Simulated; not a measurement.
**C4H7NSi: density, localisation and related maps**

Input

```
crystal:
  periodic: [false, false, false]
  atoms:
    - {symbol: C, position_ang: [-2.641772, 1.200373, -0.082108]}
    - {symbol: C, position_ang: [-1.731948, 0.154766, 0.310000]}
    - {symbol: C, position_ang: [-1.160368, -0.747407, -0.793464]}
    - {symbol: C, position_ang: [-2.194172, -1.299234, 0.135702]}
    - {symbol: "N", position_ang: [-3.368310, 2.076802, -0.371035]}
    - {symbol: Si, position_ang: [-0.627893, 0.586215, 1.795829]}
    - {symbol: H, position_ang: [0.226276, 1.779558, 1.479608]}
    - {symbol: H, position_ang: [-1.471240, 0.865520, 3.005985]}
    - {symbol: H, position_ang: [0.242728, -0.616094, 2.044298]}
    - {symbol: H, position_ang: [-0.114098, -1.072803, -0.679157]}
    - {symbol: H, position_ang: [-1.457061, -0.510089, -1.826288]}
    - {symbol: H, position_ang: [-3.215572, -1.448650, -0.245691]}
    - {symbol: H, position_ang: [-1.883617, -2.017410, 0.911216]}
basis:
  gaussian:
    orbitals: def2-SVPD
output: {forces: true, orbitals: {seedname: orbitals}}
hamiltonian:
  xc: {name: PBE0}
```

Command:

```sh
dft run input.yaml --threads 2 --pin off --max-ram 5220MiB --events-out events.jsonl --progress --plain --runs-dir runs
```

Geometry: PBE-D3(BJ)/def2-SVP.

The calculation used isolated molecule in a Gaussian basis; Kohn-Sham density functional theory, functional PBE0.

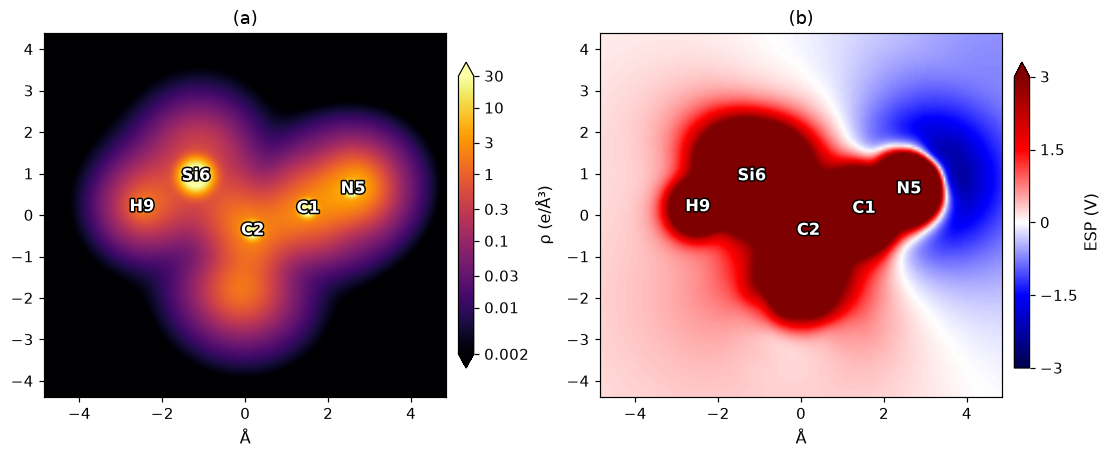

Figure 1. (a) electron density; (b) molecular electrostatic potential on the plane of atoms C1, C2 and Si6.

Question: Interpret the plot.

Answer: The section cuts through C, N, Si and H sites. C–N (1.17 Å): the density is about 3.3 e/Å³ at the midpoint. C–C (1.44 Å): the density is about 1.8 e/Å³ at the midpoint. C–Si (1.90 Å): ρ at the midpoint is about 0.91 e/Å³. Si–H (1.51 Å): the density is about 0.75 e/Å³ at the midpoint. In this plane, outside the dense part of the molecule, the potential is most negative (−2.3 V) near N5.

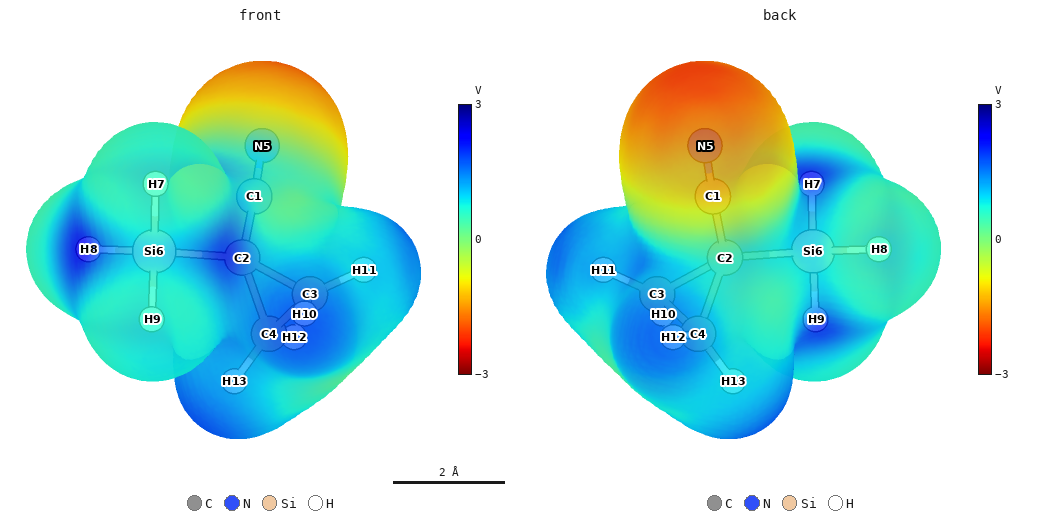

Figure 2. The molecular electrostatic potential painted on the density surface at 0.004 e/bohr³, seen from the front and from behind; the colour scale runs from red (negative) to blue (positive).

Question: Which sites attract a positive test charge, and which a negative one?

Answer: A positive charge is drawn to the negative regions and a negative charge to the positive ones. The most negative region (about −2.1 V, or −48 kcal/mol for a unit charge) lies over N5, the most positive (about +2.2 V, or +51 kcal/mol for a unit charge) over Si6. N5 is a likely acceptor of a hydrogen bond.

Question: What dipole moment does the calculation give?

Answer: Its dipole moment is 4.30 D.

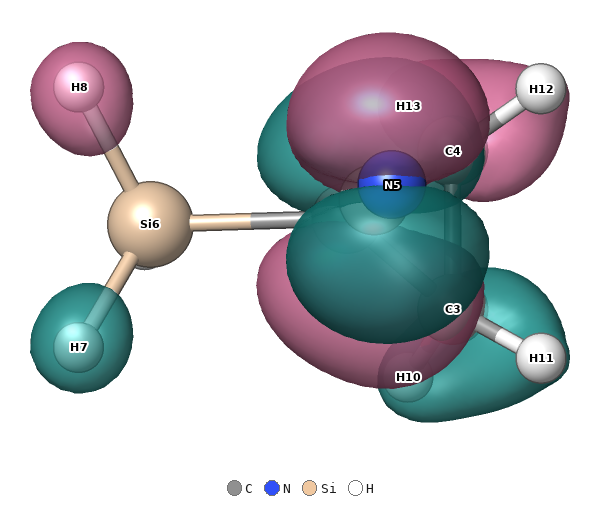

Figure 3. The HOMO at ±0.1 Å⁻³ᐟ² (teal and pink are the two phases), seen from one side.

Question: What is the character of this orbital?

Answer: It lies mainly on N5 (about 30 %), C2 (about 20 %), C1 (about 15 %), C3 (about 10 %) and C4 (about 10 %). Its energy is −8.51 eV.

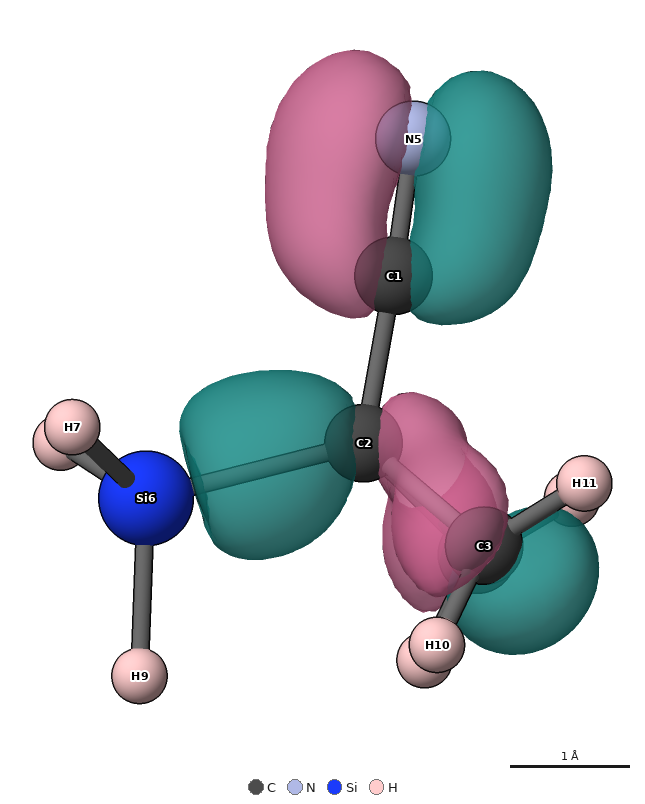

Figure 4. The HOMO−1 at ±0.15 Å⁻³ᐟ² (teal and pink are the two phases), seen across its widest extent.

Question: Where does this orbital lie, and at what energy?

Answer: It lies mainly on N5 (about 30 %), C1 (about 15 %), C2 (about 15 %), C3 (about 10 %), C4 (about 10 %) and Si6 (about 10 %). Its energy is −8.68 eV.

The run behind this (13 atoms in its input) took 8.7 s on 2 threads of Intel Xeon Platinum 8375C (Ice Lake). The host was shared with other jobs. The program was a development build.
